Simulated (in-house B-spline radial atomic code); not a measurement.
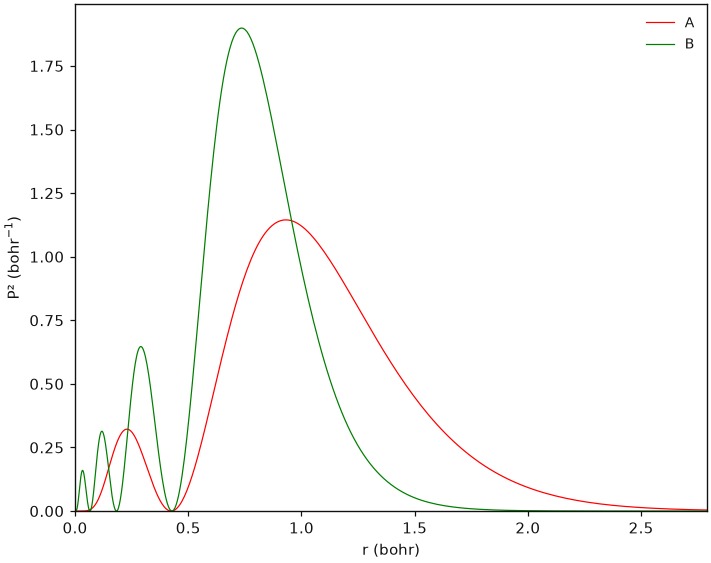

U⁹⁺ (Z = 92, 83 electrons); electrons: [Kr] 4d10 4f14 5s2 5p5 5d10 5f1 6s2 6p3 (high spin). All numbers are computed, not measured: non-relativistic LDA (Slater, VWN5), spin-polarised, spherical fractional occupations, point nucleus, basis-set limit (an in-house B-spline radial code).

```
Z = 92
electrons = 83.0
configuration = [Kr] 4d10 4f14 5s2 5p5 5d10 5f1 6s2 6p3
hamiltonian = nr
method = lda,vwn
spin_polarised = True
```

The run was one of a batch (task.json lists them), launched with:
```bash
python run_scf.py task.json out
```

The plot shows the radial probability densities P² of 5p up and 5f up.

**Which curve belongs to which orbital?**

A is 5f up; B is 5p up. 5p up: outer maximum at 0.735 bohr, ⟨r⟩ = 0.778 bohr, 3 nodes, eigenvalue −319.9 eV; 5f up: outer maximum at 0.931 bohr, ⟨r⟩ = 1.07 bohr, 1 node, eigenvalue −129.6 eV.

Time and hardware: the calculation behind this took 0.23 s of wall time on one thread (processor not recorded).
